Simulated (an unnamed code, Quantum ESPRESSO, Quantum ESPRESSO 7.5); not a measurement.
# Evanescent states of KF, rock salt type, lattice constant set to 5.152 Å

How good a tunnel barrier is KF, rock salt type, lattice constant set to 5.152 Å?

Method: plane-wave DFT, LDA, PseudoDojo norm-conserving pseudopotentials (cross-check by the unnamed code with PAW datasets), in Quantum ESPRESSO 7.5.

The structure was built from a prototype and need not be the compound's stable phase.

### 1. Set-up

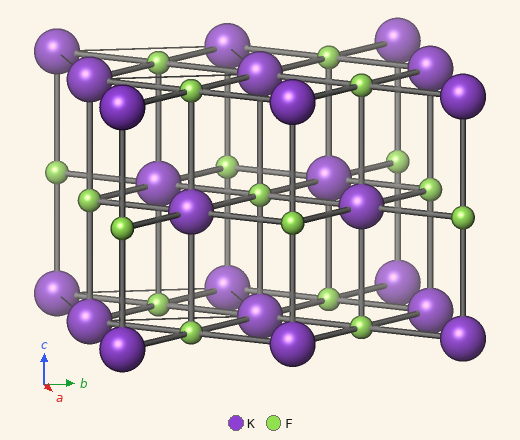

Start, viewed from the side, with the c axis up; potassium purple, fluorine green. 2×2×1 cells are drawn. Some periodic images of atoms are drawn too.

### 2. Self-consistent run

pwcond needs a cell whose third axis lies along the current and stands perpendicular to the other two.

scf.in reads:

```
&control
  prefix = 'scf'
  outdir = './out'
  pseudo_dir = './pseudo'
  calculation = 'scf'
  tprnfor = .true.
/
&system
  ibrav = 0
  nat = 4
  ntyp = 2
  ecutwfc = 72
  ecutrho = 288
  occupations = 'fixed'
  nbnd = 20
/
&electrons
  conv_thr = 1e-09
  mixing_beta = 0.6
  electron_maxstep = 120
/
ATOMIC_SPECIES
  K   39.0983  K.dojo-sr-lda-0.4.1-standard.upf
  F   18.9984  F.dojo-sr-lda-0.4.1-standard.upf
CELL_PARAMETERS angstrom
  3.64301413667309 0.00000000000000 0.00000000000000
  0.00000000000000 3.64301413667309 0.00000000000000
  0.00000000000000 0.00000000000000 5.15200000000000
ATOMIC_POSITIONS crystal
  K   0.000000000000 0.000000000000 0.000000000000
  F   0.500000000000 0.500000000000 0.000000000000
  K   0.500000000000 0.500000000000 0.500000000000
  F   0.000000000000 0.000000000000 0.500000000000
K_POINTS automatic
  6 6 6 0 0 0
```

Started as:

```
OMP_NUM_THREADS=1 mpirun -n 2 pw.x -nk 2 -in scf.in > scf.out
```

Log:

```text
Program PWSCF v.7.5 starts
[citation notice left out]

     Parallel version (MPI & OpenMP), running on       2 processor cores
     Number of MPI processes:                 2
     Threads/MPI process:                     1

     MPI processes distributed on     1 nodes
[...]
Current dimensions of program PWSCF are:
     Max number of different atomic species (ntypx) = 10
     Max number of k-points (npk) =  40000
     Max angular momentum in pseudopotentials (lmaxx) =  4
     Found identity + ( -0.5000 -0.5000 -0.5000) symmetry
     This is a supercell, fractional translations are disabled
     Message from routine setup:
     using ibrav=0 with symmetry is DISCOURAGED, use correct ibrav instead

     K-points division:     npool     =       2
     Subspace diagonalization in iterative solution of the eigenvalue problem:
     a serial algorithm will be used

     G-vector sticks info
     --------------------
     sticks:   dense  smooth     PW     G-vecs:    dense   smooth      PW
     Sum        1085    1085    325                38097    38097    6097

     Using Slab Decomposition

     bravais-lattice index     =            0
     lattice parameter (alat)  =       6.8843  a.u.
     unit-cell volume          =     461.4176 (a.u.)^3
     number of atoms/cell      =            4
     number of atomic types    =            2
     number of electrons       =        32.00
     number of Kohn-Sham states=           20
     kinetic-energy cutoff     =      72.0000  Ry
     charge density cutoff     =     288.0000  Ry
     scf convergence threshold =      1.0E-09
     mixing beta               =       0.6000
     number of iterations used =            8  plain     mixing
     Exchange-correlation= SLA  PW   NOGX NOGC
                           (   1   4   0   0   0   0   0)

     celldm(1)=   6.884299  celldm(2)=   0.000000  celldm(3)=   0.000000
     celldm(4)=   0.000000  celldm(5)=   0.000000  celldm(6)=   0.000000

     crystal axes: (cart. coord. in units of alat)
               a(1) = (   1.000000   0.000000   0.000000 )
               a(2) = (   0.000000   1.000000   0.000000 )
               a(3) = (   0.000000   0.000000   1.414214 )

     reciprocal axes: (cart. coord. in units 2 pi/alat)
               b(1) = (  1.000000  0.000000  0.000000 )
               b(2) = (  0.000000  1.000000  0.000000 )
               b(3) = (  0.000000  0.000000  0.707107 )

     PseudoPot. # 1 for K  read from file:
     ./pseudo/K.dojo-sr-lda-0.4.1-standard.upf
     Pseudo is Norm-conserving + core correction, Zval =  9.0
     Generated using ONCVPSP code by D. R. Hamann
     Using radial grid of 2170 points,  6 beta functions with:
                l(1) =   0
                l(2) =   0
                l(3) =   1
                l(4) =   1
                l(5) =   2
                l(6) =   2

     PseudoPot. # 2 for F  read from file:
     ./pseudo/F.dojo-sr-lda-0.4.1-standard.upf
     Pseudo is Norm-conserving + core correction, Zval =  7.0
     Generated using ONCVPSP code by D. R. Hamann
     Using radial grid of  824 points,  5 beta functions with:
                l(1) =   0
                l(2) =   0
                l(3) =   1
                l(4) =   1
                l(5) =   2

     atomic species   valence    mass     pseudopotential
     K                 9.00    39.09830     K ( 1.00)
     F                 7.00    18.99840     F ( 1.00)

     16 Sym. Ops., with inversion, found

   Cartesian axes

     site n.     atom                  positions (alat units)
         1        K      tau(   1) = (   0.0000000   0.0000000   0.0000000  )
         2        F      tau(   2) = (   0.5000000   0.5000000   0.0000000  )
         3        K      tau(   3) = (   0.5000000   0.5000000   0.7071068  )
         4        F      tau(   4) = (   0.0000000   0.0000000   0.7071068  )

     number of k points=    40
                       cart. coord. in units 2pi/alat
        k(    1) = (   0.0000000   0.0000000   0.0000000), wk =   0.0092593
        k(    2) = (   0.0000000   0.0000000   0.1178511), wk =   0.0185185
        k(    3) = (   0.0000000   0.0000000   0.2357023), wk =   0.0185185
        k(    4) = (   0.0000000   0.0000000  -0.3535534), wk =   0.0092593
        k(    5) = (   0.0000000   0.1666667   0.0000000), wk =   0.0370370
        k(    6) = (   0.0000000   0.1666667   0.1178511), wk =   0.0740741
        k(    7) = (   0.0000000   0.1666667   0.2357023), wk =   0.0740741
        k(    8) = (   0.0000000   0.1666667  -0.3535534), wk =   0.0370370
        k(    9) = (   0.0000000   0.3333333   0.0000000), wk =   0.0370370
        k(   10) = (   0.0000000   0.3333333   0.1178511), wk =   0.0740741
[...]
k(   40) = (  -0.5000000  -0.5000000  -0.3535534), wk =   0.0092593

     Dense  grid:    38097 G-vectors     FFT dimensions: (  40,  40,  54)

     Estimated max dynamical RAM per process >      66.57 MB

     Estimated total dynamical RAM >     123.84 MB

     Initial potential from superposition of free atoms

     starting charge      31.9678, renormalised to      32.0000
     Starting wfcs are   18 randomized atomic wfcs +    2 random wfcs

     total cpu time spent up to now is        1.9 secs

     per-process dynamical memory:    57.2 Mb

     Self-consistent Calculation

     iteration #  1     ecut=    72.00 Ry     beta= 0.60
     Davidson diagonalization with overlap
     ethr =  1.00E-02,  avg # of iterations =  6.0

     total cpu time spent up to now is        3.9 secs

     total energy              =    -218.25657197 Ry
     estimated scf accuracy    <       0.49830774 Ry

     iteration #  2     ecut=    72.00 Ry     beta= 0.60
[...]
total energy              =    -218.40277737 Ry
     estimated scf accuracy    <       0.30080889 Ry

     iteration #  3     ecut=    72.00 Ry     beta= 0.60
[...]
total energy              =    -218.46345042 Ry
     estimated scf accuracy    <       0.00412733 Ry

     iteration #  4     ecut=    72.00 Ry     beta= 0.60
[...]
c_bands:  1 eigenvalues not converged
[...]
total energy              =    -218.46427078 Ry
     estimated scf accuracy    <       0.00021953 Ry

     iteration #  5     ecut=    72.00 Ry     beta= 0.60
[...]
total energy              =    -218.46433452 Ry
     estimated scf accuracy    <       0.00000319 Ry

     iteration #  6     ecut=    72.00 Ry     beta= 0.60
[...]
total energy              =    -218.46433630 Ry
     estimated scf accuracy    <       0.00000086 Ry

     iteration #  7     ecut=    72.00 Ry     beta= 0.60
[...]
total energy              =    -218.46433629 Ry
     estimated scf accuracy    <       0.00000025 Ry

     iteration #  8     ecut=    72.00 Ry     beta= 0.60
[...]
total energy              =    -218.46433631 Ry
     estimated scf accuracy    <       0.00000002 Ry

     iteration #  9     ecut=    72.00 Ry     beta= 0.60
[...]
End of self-consistent calculation

          k = 0.0000 0.0000 0.0000 (  4767 PWs)   bands (ev):

   -23.4779 -23.2710 -16.3847 -16.3244  -7.6549  -7.1242  -7.1242  -6.8041
    -6.8041  -6.8041   1.7863   1.8924   1.8924   1.9107   1.9107   1.9107
     8.3285   9.9065  12.6899  12.7394

          k = 0.0000 0.0000 0.1179 (  4758 PWs)   bands (ev):

   -23.4631 -23.2837 -16.3922 -16.3393  -7.5508  -7.1029  -7.1029  -6.8256
    -6.8256  -6.8061   1.6718   1.7463   1.8869   1.8869   1.9025   1.9025
     8.6150  10.0325  12.2396  12.4196

          k = 0.0000 0.0000 0.2357 (  4770 PWs)   bands (ev):

   -23.4231 -23.3194 -16.4036 -16.3722  -7.2945  -7.0446  -7.0446  -6.8844
    -6.8844  -6.8548   1.4376   1.4446   1.8768   1.8768   1.8853   1.8853
     9.3343  10.4029  11.2955  11.7191

          k = 0.0000 0.0000-0.3536 (  4826 PWs)   bands (ev):

   -23.3701 -23.3701 -16.3989 -16.3989  -7.0218  -7.0218  -6.9646  -6.9646
    -6.9646  -6.9646   1.3115   1.3115   1.8740   1.8740   1.8740   1.8740
    10.2722  10.2722  10.9889  10.9889

          k = 0.0000 0.1667 0.0000 (  4745 PWs)   bands (ev):

   -23.4490 -23.2689 -16.4068 -16.3540  -7.5876  -7.1326  -7.0766  -6.8501
    -6.8483  -6.7968   1.6841   1.7066   1.7821   1.7880   1.7970   1.8932
     8.8900  10.3574  12.3487  13.1105

          k = 0.0000 0.1667 0.1179 (  4765 PWs)   bands (ev):

   -23.4358 -23.2797 -16.4149 -16.3685  -7.4922  -7.1104  -7.0577  -6.8952
    -6.8154  -6.8154   1.6225   1.6287   1.7352   1.7818   1.7886   1.7886
     9.1526  10.4688  12.3036  12.4880

[...]
highest occupied, lowest unoccupied level (ev):     1.9107    8.3285

!    total energy              =    -218.46433632 Ry
     estimated scf accuracy    <          2.1E-10 Ry

     The total energy is the sum of the following terms:
     one-electron contribution =     -73.99536296 Ry
     hartree contribution      =      52.94104925 Ry
     xc contribution           =     -46.76329276 Ry
     ewald contribution        =    -150.64672986 Ry

     convergence has been achieved in   9 iterations

     Forces acting on atoms (cartesian axes, Ry/au):

     atom    1 type  1   force =     0.00000000    0.00000000    0.00000000
     atom    2 type  2   force =     0.00000000    0.00000000    0.00000000
     atom    3 type  1   force =     0.00000000    0.00000000    0.00000000
     atom    4 type  2   force =     0.00000000    0.00000000    0.00000000

     Total force =     0.000000     Total SCF correction =     0.000000

[...]
=------------------------------------------------------------------------------=
   JOB DONE.
=------------------------------------------------------------------------------=
```

Run time: 18 s. Hardware: 2 MPI ranks of AMD EPYC 9R45, shared host; peak memory 0.22 GiB; 33 s of CPU time.

Read from the output:

```
free energy                          : -2972.3587 eV
valence top, on the run's zero       : 1.911 eV
conduction bottom, on the run's zero : 8.329 eV
gap by band count                    : 6.418 eV
```

The run needed 9 iterations to bring the estimated error under 1e-09 Ry.

(Part 1 of 3 ends here.)

[Logs are printed without paths, hosts, clocks, repeated set-up lines and the standing remarks that a program may print on its own settings, such as how far it seeks lower states.]

[Hosts, paths, dates, database ids (printed as entryN), source tags and the programs' standing remarks are cut or masked in the printed files.]

[Maps of the electrostatic potential energy from the unnamed code leave out the sawtooth potential of an applied field or a dipole correction, so their vacuum need not be flat; planar profiles and work functions include it.]
